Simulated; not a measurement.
# Dielectric response of BeS (110) films

Wanted: ε of zincblende BeS (110) by finite fields on slabs, and the band edges against the vacuum where run.

Method: plane-wave DFT, PBEsol, built-in PAW (set soft_1); PAW set soft_1, in the first sound run; inputs show where later runs differ.

## 1. The starting structure

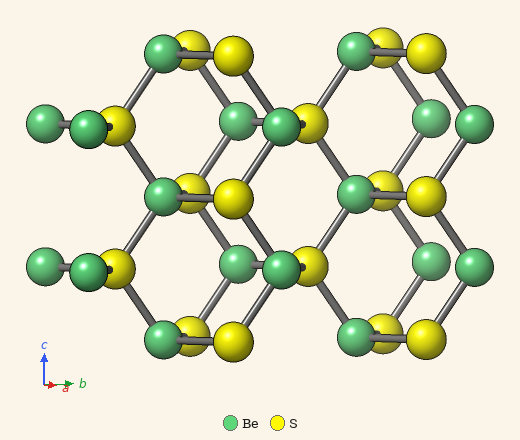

The starting structure, seen from the side, with the c axis up (beryllium green, sulfur yellow). 1×2×1 cells are drawn. Some periodic images of atoms are drawn too.

The cell holds 10 atoms: 5 Be and 5 S. Cell: a = 3.444 Å, b = 4.870 Å, c = 24.887 Å, α = 90.0°, β = 90.0°, γ = 90.0°. It derives from BeS (zincblende BeS). Vacuum lies along c.

As a file:

```cif
data_structure
_symmetry_space_group_name_H-M 'P 1'
_symmetry_Int_Tables_number 1
_cell_length_a 3.4436
_cell_length_b 4.8700
_cell_length_c 24.8872
_cell_angle_alpha 90.000
_cell_angle_beta 90.000
_cell_angle_gamma 90.000
_cell_volume 417.37
loop_
_atom_site_label
_atom_site_type_symbol
_atom_site_fract_x
_atom_site_fract_y
_atom_site_fract_z
_atom_site_occupancy
Be1 Be 0.50000 0.50000 0.36163 1
S2 S 0.00000 0.75000 0.36163 1
Be3 Be 0.00000 0.00000 0.43082 1
S4 S 0.50000 0.25000 0.43082 1
Be5 Be 0.50000 0.50000 0.50000 1
S6 S 0.00000 0.75000 0.50000 1
Be7 Be 0.00000 0.00000 0.56918 1
S8 S 0.50000 0.25000 0.56918 1
Be9 Be 0.50000 0.50000 0.63837 1
S10 S 0.00000 0.75000 0.63837 1
```

## 2. Relaxation, 10 atoms, units 5

The structure is relaxed first, because levels and dipoles at a surface follow the positions of the outer atoms.

Input file input.yaml:

```yaml
crystal:
  lattice:
    - [3.44361002, 0.0, 0.0]
    - [0.0, 4.87, 0.0]
    - [0.0, 0.0, 24.8872200488]
  atoms:
    - { symbol: Be, position: [0.5, 0.5, 0.3616313908] }
    - { symbol: S, position: [0.0, 0.75, 0.3616313908] }
    - { symbol: Be, position: [0.0, 0.0, 0.4308156954] }
    - { symbol: S, position: [0.5, 0.25, 0.4308156954] }
    - { symbol: Be, position: [0.5, 0.5, 0.5] }
    - { symbol: S, position: [0.0, 0.75, 0.5] }
    - { symbol: Be, position: [0.0, 0.0, 0.5691843046] }
    - { symbol: S, position: [0.5, 0.25, 0.5691843046] }
    - { symbol: Be, position: [0.5, 0.5, 0.6383686092] }
    - { symbol: S, position: [0.0, 0.75, 0.6383686092] }
kpoints:
  mp_grid: { grid: [8, 6, 1] }
hamiltonian:
  xc: pbesol
  pseudopotentials: { kind: paw, paw: { folder: soft_1 }, xc_functional: pbe }
scf:
  occupations: { method: fixed }
  convergence: { dr2_threshold: 1.0e-09 }
efield:
  axis: 3
  dipole_correction: true
  ramp_position: 0.97
  ramp_width: 0.06
relax:
  f_tol: 0.003
  max_steps: 100
output:
  write_potential: true
  write_density: true
  volumetric_format: npy
```

On the command line:

```sh
dft run input.yaml --threads 4 --pin off --max-ram 8192MiB --backend cpu --events-out ev --progress --plain --runs-dir out
```

Numbers of over 12 decimals in the logs are rounded to 6 here.

Log:

```text
Engine: dft, aarch64-unknown-linux-gnu
Pseudopotentials: kind: paw
Pseudopotential: Be, paw, valence charge 2, recommended cutoff 420 eV (normal), soft_1/Be.paw
Pseudopotential: S, paw, valence charge 6, recommended cutoff 420 eV (normal), soft_1/S.paw
Functional definition: PBEsol
  exchange = pbesol_x
  correlation = pbesol_c
Crystal: 10 atoms, lattice volume = 417.368 Å³
Basis set: ecut = 420 eV, 8097 PW (Γ), exchange–correlation on 48×72×360 points (8 copies of the dense FFT grid, shifted against one another)
Bands: 30, of which v1, the nominal top of the filled ones, is band 20 counted from 1 (19 counted from 0)
Symmetry: 2 space group operations
k-points: 20 of 48 (time reversal used)
Non-local potential: Be, projectors of the file, l = 0: 2, l = 1: 2, l = 2: 1
Non-local potential: S, projectors of the file, l = 0: 2, l = 1: 2, l = 2: 1
PAW form: soft (Blöchl's): semilocal exchange-correlation on the pseudo side does not see the compensation charge
PAW frozen core: Be, regenerated for the run's functional, and the local potential with it (the file was generated under x = pbe(κ = 0.804, μ = 0.219515), c = pbe(β = 0.066725))
PAW frozen core: S, regenerated for the run's functional, and the local potential with it (the file was generated under x = pbe(κ = 0.804, μ = 0.219515), c = pbe(β = 0.066725))
PAW one-centre angular grid: Be, 110 points (default); XC on 64 Gauss nodes
PAW one-centre angular grid: S, 110 points (default); XC on 64 Gauss nodes
Initial density: superposition of atomic densities (neutral atoms: chi_scale 0, normalization atom)
Initial wavefunctions: pseudopotential atomic-orbital guess
Functional: x = pbesol(κ = 0.804, μ = 0.123457), c = pbesol(β = 0.046)
SCF iter   1: F=—  HF=-4886.120302 eV  |F-HF|=—  |Δ(HF+E_count)|=         —  Δρ=2.79e-2  dr2=5.34e0  ethr=3.10e-3  p=0.000 e·Å  D=6.81e-15 V/Å  ΔV_dip=-0.00 eV  dr2_dipole=4.31e-12  V_vac-E_F(+/−)=8.17/8.17 eV  ⟨swp⟩=6.2  Hψ=3167  notcnv=0  defer=155
efield: sawtooth ramp at fractional position 0.9700 (set: `efield.ramp_position`, or a place that a band, a saddle search or an elastic batch's reference lends), width 0.0600; the density the first Hamiltonian is built on has a dipole p = 0.000 e·Å; the dipole correction subtracts the counter field D = 6.81e-15 V/Å, which shifts the + side's vacuum level by -0.00 eV against the − side's; the planar-averaged density in the ramp window peaks in size at 5.8e-9 e/Å³
preconditioner: auto → Resta (q_TF=auto, 1.846 Å⁻¹)  ε∞=2.1  [insulator: Δε(μ)=3.662 eV  Ē_g=10.984 eV  n_scr=42 (ndim 8)  ℏωp=11.5 eV  f_vac=0.560  ε∞_Penn≈2.1  vacuum switching on, ρ_ref=8.8e-3 e/Å³]
SCF iter   2: F=—  HF=-4884.639406 eV  |F-HF|=—  |Δ(HF+E_count)|=    1.48e0  Δρ=1.33e-2  dr2=8.11e-1  ethr=3.10e-3  p=-0.000 e·Å  D=-9.19e-7 V/Å  ΔV_dip=0.00 eV  dr2_dipole=5.59e-11  V_vac-E_F(+/−)=6.26/6.26 eV  ⟨swp⟩=3.3  Hψ=1191  notcnv=0  defer=160
density mixer auto → msr1: gapped (density of states about μ 0.01 of a free-electron gas's, 42 screened modes)
SCF iter   3: F=—  HF=-4884.473804 eV  |F-HF|=—  |Δ(HF+E_count)|=   1.66e-1  Δρ=3.70e-3  dr2=1.20e-1  ethr=2.03e-3  p=0.000 e·Å  D=1.66e-6 V/Å  ΔV_dip=-0.00 eV  dr2_dipole=3.21e-10  V_vac-E_F(+/−)=5.96/5.96 eV  ⟨swp⟩=3.0  Hψ=861  notcnv=0  defer=160
SCF iter   4: F=—  HF=-4884.464854 eV  |F-HF|=—  |Δ(HF+E_count)|=   8.95e-3  Δρ=9.60e-4  dr2=1.18e-2  ethr=2.99e-4  p=-0.000 e·Å  D=-3.55e-6 V/Å  ΔV_dip=0.00 eV  dr2_dipole=1.83e-10  V_vac-E_F(+/−)=5.55/5.55 eV  ⟨swp⟩=3.4  Hψ=1007  notcnv=0  defer=159
SCF iter   5: F=—  HF=-4884.464993 eV  |F-HF|=—  |Δ(HF+E_count)|=   1.39e-4  Δρ=4.03e-4  dr2=6.09e-4  ethr=2.94e-5  p=-0.000 e·Å  D=-7.03e-6 V/Å  ΔV_dip=0.00 eV  dr2_dipole=1.11e-9  V_vac-E_F(+/−)=5.60/5.60 eV  ⟨swp⟩=3.2  Hψ=931  notcnv=0  defer=160
SCF iter   6: F=—  HF=-4884.465600 eV  |F-HF|=—  |Δ(HF+E_count)|=   6.07e-4  Δρ=1.08e-4  dr2=5.95e-5  ethr=1.52e-6  p=0.000 e·Å  D=8.47e-6 V/Å  ΔV_dip=-0.00 eV  dr2_dipole=2.97e-9  V_vac-E_F(+/−)=5.58/5.58 eV  ⟨swp⟩=2.1  Hψ=917  notcnv=0  defer=160
SCF iter   7: F=—  HF=-4884.465629 eV  |F-HF|=—  |Δ(HF+E_count)|=   2.89e-5  Δρ=2.00e-5  dr2=1.78e-6  ethr=1.49e-7  p=-0.000 e·Å  D=-7.84e-6 V/Å  ΔV_dip=0.00 eV  dr2_dipole=2.37e-9  V_vac-E_F(+/−)=5.58/5.58 eV  ⟨swp⟩=2.0  Hψ=852  notcnv=0  defer=159
SCF iter   8: F=—  HF=-4884.465658 eV  |F-HF|=—  |Δ(HF+E_count)|=   2.89e-5  Δρ=5.53e-6  dr2=1.82e-7  ethr=4.45e-9  p=0.000 e·Å  D=9.94e-6 V/Å  ΔV_dip=-0.00 eV  dr2_dipole=4.09e-9  V_vac-E_F(+/−)=5.57/5.57 eV  ⟨swp⟩=2.2  Hψ=1024  notcnv=0  defer=155
SCF iter   9: F=—  HF=-4884.465658 eV  |F-HF|=—  |Δ(HF+E_count)|=   1.51e-7  Δρ=1.68e-6  dr2=3.41e-8  ethr=4.54e-10  p=-0.000 e·Å  D=-1.44e-5 V/Å  ΔV_dip=0.00 eV  dr2_dipole=8.42e-9  V_vac-E_F(+/−)=5.57/5.57 eV  ⟨swp⟩=2.0  Hψ=845  notcnv=0  defer=155
SCF iter  10: F=—  HF=-4884.465658 eV  |F-HF|=—  |Δ(HF+E_count)|=   3.71e-9  Δρ=6.91e-7  dr2=1.08e-8  ethr=8.53e-11  p=0.000 e·Å  D=9.94e-6 V/Å  ΔV_dip=-0.00 eV  dr2_dipole=4.17e-9  V_vac-E_F(+/−)=5.57/5.57 eV  ⟨swp⟩=2.1  Hψ=861  notcnv=0  defer=155
SCF iter  11: F=-4884.465658 eV  HF=-4884.465658 eV  |F-HF|=2.66e-10  |Δ(HF+E_count)|=  5.93e-10  Δρ=2.33e-7  dr2=3.15e-10  ethr=2.50e-12  p=-0.000 e·Å  D=-8.65e-9 V/Å  ΔV_dip=0.00 eV  dr2_dipole=4.24e-14  V_vac-E_F(+/−)=5.57/5.57 eV  ⟨swp⟩=8.3  Hψ=4061  notcnv=0
SCF 1 converged in 11 iterations: F = -4884.465658 eV  dr2 = 3.15e-10
  greatest PAW one-centre occupation: 0.843 electrons in one spin orbital (limit 2), on the S atom at site 1 (counted from 0), in its partial waves of l = 0
relax step   1: F+E_penalty+E_count = -4884.46565816 eV  Δ(F+E_penalty+E_count) = +0.000e0 eV  max|allowed force component| = 1.680e0 eV/Å  Δτ_max = 0.0000 Å  (11 SCF iters, accepted)
Initial density: handed on by an earlier stage of this run
Initial wavefunctions: those handed on with the density
iter 1 solved again at ethr=1.97e-4 eV; its pass at ethr=3.10e-3 eV (dr2=7.90e-2 eV) is discarded
SCF iter   1: F=—  HF=-4885.184725 eV  |F-HF|=—  |Δ(HF+E_count)|=         —  Δρ=4.23e-3  dr2=7.84e-2  ethr=1.97e-4  p=-0.000 e·Å  D=-8.65e-9 V/Å  ΔV_dip=0.00 eV  dr2_dipole=9.23e-11  V_vac-E_F(+/−)=5.66/5.66 eV  ⟨swp⟩=1.4  Hψ=3328  notcnv=0  defer=159
[...]
relax step   3: F+E_penalty+E_count = -4885.57851842 eV  Δ(F+E_penalty+E_count) = -3.189e-1 eV  max|allowed force component| = 2.901e-1 eV/Å  Δτ_max = 0.1983 Å  (10 SCF iters, accepted)
[...]
relax step   4: F+E_penalty+E_count = -4885.61392644 eV  Δ(F+E_penalty+E_count) = -3.541e-2 eV  max|allowed force component| = 4.382e-2 eV/Å  Δτ_max = 0.1020 Å  (9 SCF iters, accepted)
[...]
relax step   5: F+E_penalty+E_count = -4885.61465604 eV  Δ(F+E_penalty+E_count) = -7.296e-4 eV  max|allowed force component| = 2.588e-2 eV/Å  Δτ_max = 0.0106 Å  (8 SCF iters, accepted)
SCF iter   1: F=—  HF=-4885.614862 eV  |F-HF|=—  |Δ(HF+E_count)|=         —  Δρ=1.79e-4  dr2=1.25e-4  ethr=4.02e-6  p=-0.000 e·Å  D=-3.48e-7 V/Å  ΔV_dip=0.00 eV  dr2_dipole=5.67e-12  V_vac-E_F(+/−)=6.55/6.55 eV  ⟨swp⟩=3.4  Hψ=1606  notcnv=0  defer=159
efield: sawtooth ramp at fractional position 0.9700 (set: `efield.ramp_position`, or a place that a band, a saddle search or an elastic batch's reference lends), width 0.0600; the density the first Hamiltonian is built on has a dipole p = -0.000 e·Å; the dipole correction subtracts the counter field D = -3.48e-7 V/Å, which shifts the + side's vacuum level by +0.00 eV against the − side's; the planar-averaged density in the ramp window peaks in size at 1.1e-8 e/Å³
preconditioner: auto → Resta (q_TF=auto, 1.846 Å⁻¹)  ε∞=2.2  [insulator: Δε(μ)=2.556 eV  Ē_g=10.645 eV  n_scr=42 (ndim 8)  ℏωp=11.5 eV  f_vac=0.590  ε∞_Penn≈2.2  vacuum switching on, ρ_ref=8.2e-3 e/Å³]
SCF iter   2: F=—  HF=-4885.614838 eV  |F-HF|=—  |Δ(HF+E_count)|=   2.31e-5  Δρ=8.53e-5  dr2=2.31e-5  ethr=3.14e-7  p=0.000 e·Å  D=1.69e-7 V/Å  ΔV_dip=-0.00 eV  dr2_dipole=9.09e-13  V_vac-E_F(+/−)=6.54/6.54 eV  ⟨swp⟩=2.5  Hψ=1109  notcnv=0  defer=159  κ⁻¹=1.0e0(r=1)
density mixer auto → broyden: gapped, where msr1 would fit the directions that read negative (density of states about μ 0.01 of a free-electron gas's, 42 screened modes)
SCF iter   3: F=—  HF=-4885.614837 eV  |F-HF|=—  |Δ(HF+E_count)|=   1.12e-6  Δρ=3.81e-5  dr2=4.32e-6  ethr=5.77e-8  p=-0.000 e·Å  D=-8.08e-8 V/Å  ΔV_dip=0.00 eV  dr2_dipole=3.82e-13  V_vac-E_F(+/−)=6.55/6.55 eV  ⟨swp⟩=2.4  Hψ=824  notcnv=0  defer=93  κ⁻¹=1.5e-1(r=2)
SCF iter   4: F=—  HF=-4885.614836 eV  |F-HF|=—  |Δ(HF+E_count)|=   1.09e-6  Δρ=8.01e-6  dr2=2.74e-7  ethr=1.08e-8  p=0.000 e·Å  D=5.05e-8 V/Å  ΔV_dip=-0.00 eV  dr2_dipole=4.41e-14  V_vac-E_F(+/−)=6.55/6.55 eV  ⟨swp⟩=2.1  Hψ=922  notcnv=0  defer=81  κ⁻¹=1.3e-2(r=3)
SCF iter   5: F=—  HF=-4885.614859 eV  |F-HF|=—  |Δ(HF+E_count)|=   2.31e-5  Δρ=2.34e-6  dr2=2.44e-8  ethr=6.86e-10  p=-0.000 e·Å  D=-1.23e-9 V/Å  ΔV_dip=0.00 eV  dr2_dipole=1.90e-15  V_vac-E_F(+/−)=6.55/6.55 eV  ⟨swp⟩=2.1  Hψ=905  notcnv=0  defer=80  κ⁻¹=7.9e-4(r=4)
SCF iter   6: F=—  HF=-4885.614859 eV  |F-HF|=—  |Δ(HF+E_count)|=   1.40e-8  Δρ=8.21e-7  dr2=2.32e-9  ethr=6.10e-11  p=0.000 e·Å  D=9.47e-9 V/Å  ΔV_dip=-0.00 eV  dr2_dipole=3.28e-19  V_vac-E_F(+/−)=6.55/6.55 eV  ⟨swp⟩=2.7  Hψ=931  notcnv=0  defer=80  κ⁻¹=4.5e-5(r=5)
SCF iter   7: F=-4885.614859 eV  HF=-4885.614859 eV  |F-HF|=2.64e-10  |Δ(HF+E_count)|=   2.28e-9  Δρ=2.02e-7  dr2=1.60e-10  ethr=2.50e-12  p=0.000 e·Å  D=1.05e-8 V/Å  ΔV_dip=-0.00 eV  dr2_dipole=8.32e-16  V_vac-E_F(+/−)=6.55/6.55 eV  ⟨swp⟩=8.7  Hψ=3467  notcnv=0
SCF 6 converged in 7 iterations: F = -4885.614859 eV  dr2 = 1.60e-10
relax step   6: F+E_penalty+E_count = -4885.61485940 eV  Δ(F+E_penalty+E_count) = -2.034e-4 eV  max|allowed force component| = 2.457e-3 eV/Å  Δτ_max = 0.0040 Å  (7 SCF iters, accepted)
NSCF: frozen V_eff on 20 k-points
the band table was solved once a step of the walk had ended and its energy, with any forces and stress, was formed, with the checks that follow a solve (4955 applications of the Hamiltonian). They found nothing against the state; the energy, forces and stress were not computed again (output.eigenvalues in the input reference)
WARN: The output density's exchange-correlation potential varies sharply where the density is thin. Do not read a vacuum level from v_tot or v_xc, or from such a field of the output density. On a cell that repeats whose density bears no net charge and no dipole along the vacuum's axis use v_es (v_loc + v_h of the components); under efield.dipole_correction with no amplitude use v_es + v_field, which holds any externa [...]
SCF converged after 7 iterations
Stability not checked: this state was not tested for a lower state beside it, because the mixer in use, unlike msr1, does not test its closes by its own steps (another_mixer; see scf.mixing.algorithm and scf.lower_state_search)
Free energy (F): -4885.614859 eV
Harris-Foulkes:  -4885.614859 eV  (|F-HF|=2.64e-10)
Internal energy: -4885.614859 eV  (E = F + TS)
E sigma→0 (E₀):  -4885.614859 eV
Fermi energy:    -2.555698 eV
Dipole field:    D = 0.000000 V/Å  (p = 0.000000 e·Å, saw-weighted, corrected)
Work function:   Φ+ = 6.5491 eV   Φ− = 6.5491 eV
Levels:          The Fermi level and band energies are counted from a zero that moves with the ramp; work functions are not
--- Per-component energies (eV) ---
  E_band       = -293.401265
  E_kinetic    = 630.658058
  E_local      = -16227.591286  (includes V_loc(G=0)·N_el)
  E_nonlocal   = 192.154376
  E_hartree    = 7841.246254
  E_xc         = -540.469829
  E_vxc        = -515.496472  (∫ρ·V_xc dr)
  E_paw        = -3244.348686  (= ΣΔE_a)
  E_vpaw       = -55.618775  (= ΣTr[D̂ρ^β])
  E_aug_tail   = -0.000003  (compensation charges beyond the density's cutoff)
  E_efield     = 0.000000  (sawtooth field / dipole correction)
  E_vefield    = 0.000000  (∫n·V_field dr)
  E_ewald      = 6462.378852
  E_core_change = 0.357403  (= ΣΔE_core)
  E_smearing   = -0.000000  (= −TS)
  E_closure    = 0.000000  (closes the sum)
  Σ components = -4885.614859   (vs F -4885.614859, Δ=0.00e0)
--- Forces (eV/Å), atoms counted from 1 ---
  atom   1  Be     0.00000000    -0.00172271     0.00055062
  atom   2  S     -0.00000000     0.00218813    -0.00001503
  atom   3  Be    -0.00000000     0.00067596    -0.00030460
  atom   4  S      0.00000000     0.00024708     0.00076733
  atom   5  Be    -0.00000000    -0.00245758    -0.00000080
  atom   6  S      0.00000000    -0.00032201     0.00000069
  atom   7  Be    -0.00000000     0.00067490     0.00030426
  atom   8  S      0.00000000     0.00024633    -0.00076645
  atom   9  Be     0.00000000    -0.00172197    -0.00055051
  atom  10  S     -0.00000000     0.00218754     0.00001446
  max |Σ_I F_I| component: 4.33e-6 eV/Å
--- Band table (eV; the first three rows and the last of 20) ---
  k-point 0: bands = [... 16 lower, -2.9138, -2.8655, -2.6996, -2.5557, 0.8726, 2.0979, 2.2035, 2.6839, ... 6 higher]
  k-point 1: bands = [... 16 lower, -3.0283, -2.9652, -2.7964, -2.7114, 1.0521, 2.2168, 2.3473, 2.6286, ... 6 higher]
  k-point 2: bands = [... 16 lower, -3.3463, -3.3290, -3.1549, -2.7238, 1.4925, 2.4324, 2.4335, 2.8456, ... 6 higher]
  k-point 19: bands = [... 16 lower, -3.9190, -3.8989, -3.1475, -2.9044, 1.5524, 1.9724, 3.3835, 3.4604, ... 6 higher]
--- Relaxed structure (6 steps of the walk, 6 accepted, 0 SCFs on fresh bases) ---
  F+E_penalty+E_count = -4885.61485940 eV   max|allowed force component| = 2.457e-3 eV/Å
  atoms:
    - { symbol: Be, position: [0.5, 0.552743, 0.378782] }
    - { symbol: S, position: [-1.8101880815099558e-18, 0.745440, 0.359375] }
    - { symbol: Be, position: [-1.2716224054135745e-18, -0.016963, 0.429231] }
    - { symbol: S, position: [0.5, 0.232312, 0.431304] }
    - { symbol: Be, position: [0.5, 0.485295, 0.500000] }
    - { symbol: S, position: [0, 0.737639, 0.500000] }
    - { symbol: Be, position: [1.2716217309504544e-18, -0.016962, 0.570769] }
    - { symbol: S, position: [0.5, 0.232312, 0.568696] }
    - { symbol: Be, position: [0.5, 0.552743, 0.621218] }
    - { symbol: S, position: [1.8101894868191338e-18, 0.745440, 0.640625] }
```

Elapsed: 27 s, on 4 threads of Arm Neoverse V2, shared host; peak memory 0.75 GiB; 1.7 min of CPU time.

Relaxation path:

```
step  energy less that of the first step (eV)  largest force component (eV/Å)
   1                                   0.0000                          1.6799
   2                                  -0.7940                          0.9036
   3                                  -1.1129                          0.2901
   4                                  -1.1483                          0.0438
   5                                  -1.1490                          0.0259
   6                                  -1.1492                          0.0025
```

Forces are held to the 2 operations that the run works with; a distortion that breaks them can't arise in this run.

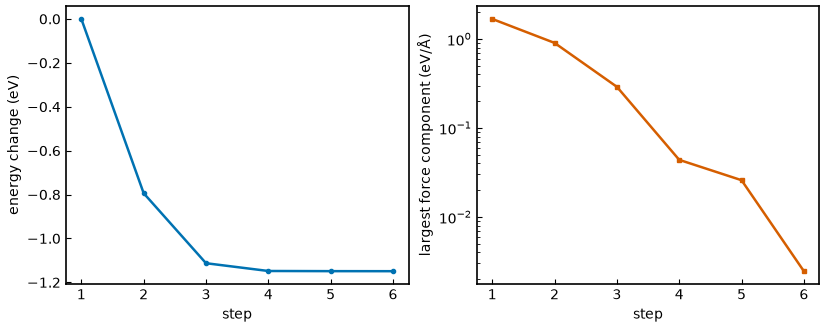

Energy and largest force along the relaxation.

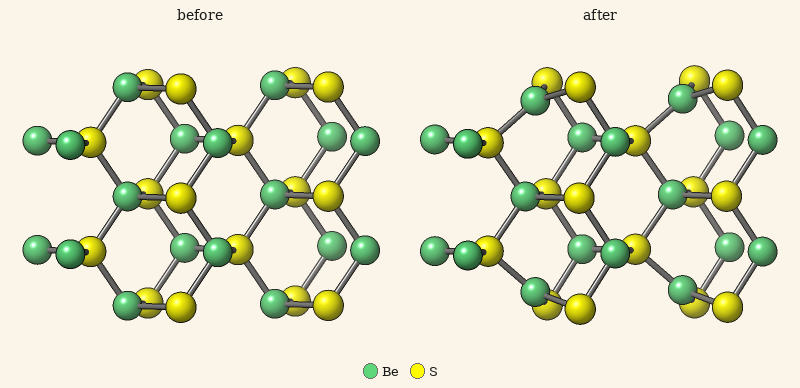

Before and after, at one scale.

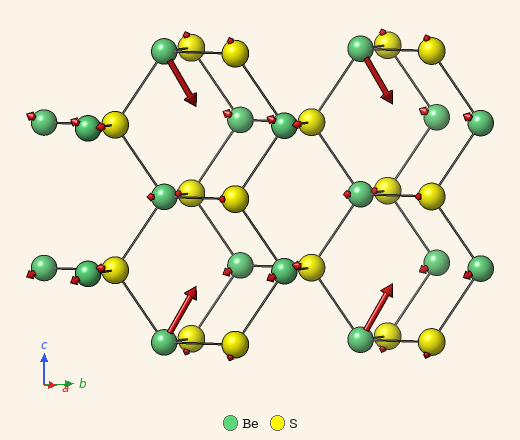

Displacements in the relaxation, exaggerated; the longest in the cell stands for 0.50 Å. 1×2×1 cells are drawn. Some periodic images of atoms are drawn too.

The atoms that moved most (Å):

```
atom     dx      dy      dz  length
 Be9  0.000   0.257  -0.427   0.498
 Be1  0.000   0.257   0.427   0.498
 Be3  0.000  -0.083  -0.039   0.092
 Be7  0.000  -0.083   0.039   0.092
  S4  0.000  -0.086   0.012   0.087
  S8  0.000  -0.086  -0.012   0.087
 Be5  0.000  -0.072   0.000   0.072
  S2  0.000  -0.022  -0.056   0.060
```

Numbers from this step:

```yaml
gap_on_the_k_mesh: 2.558 eV
dipole_along_the_normal: 8.61e-8 e·Å
ionisation_energy_upper_face: 6.549 eV
electron_affinity_upper_face: 3.991 eV
```

Running mean over 1.722 Å of the planar mean; the ramp of the sawtooth is left out. The electron's electrostatic potential energy less the highest filled level by z:

```
z (Å)  electron's electrostatic potential energy less the highest filled level (eV)
    4                                                                          6.55
    5                                                                          6.55
    6                                                                          6.54
    7                                                                          6.35
    8                                                                          3.50
    9                                                                         -1.65
   10                                                                         -3.43
   11                                                                         -2.93
   12                                                                         -2.69
   13                                                                         -2.69
   14                                                                         -3.00
   15                                                                         -3.32
   16                                                                         -1.29
   17                                                                          4.09
   18                                                                          6.41
   19                                                                          6.54
   20                                                                          6.55
   21                                                                          6.55
```

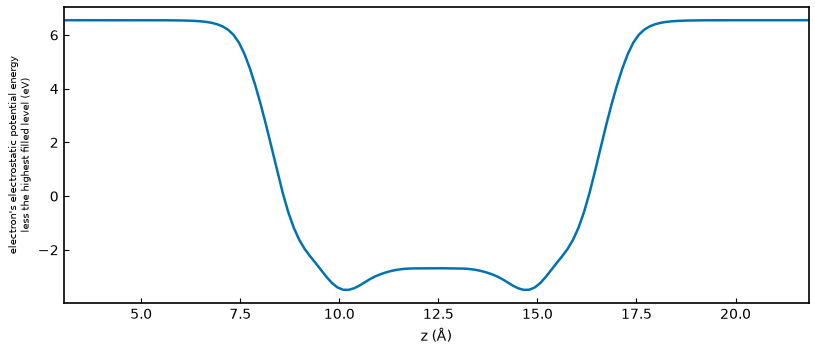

Electron's electrostatic potential energy less the highest filled level against z.

The relaxation took 6 steps and lowered the energy by 1.1 eV; the largest force on the free atoms ends at 0.0025 eV/Å.

The gap is 2.56 eV, with the valence edge 6.55 eV and the conduction edge 3.99 eV under the upper vacuum level.

(Continued in part 2 of 5.)

[Logs are printed without paths, hosts, clocks, repeated set-up lines and the standing remarks that a program may print on its own settings, such as how far it seeks lower states.]

[Hosts, paths, dates, database ids (printed as entryN), source tags and the programs' standing remarks are cut or masked in the printed files.]

[Maps of the electrostatic potential energy from the program leave out the sawtooth potential of an applied field or a dipole correction, so their vacuum need not be flat; planar profiles and work functions include it.]
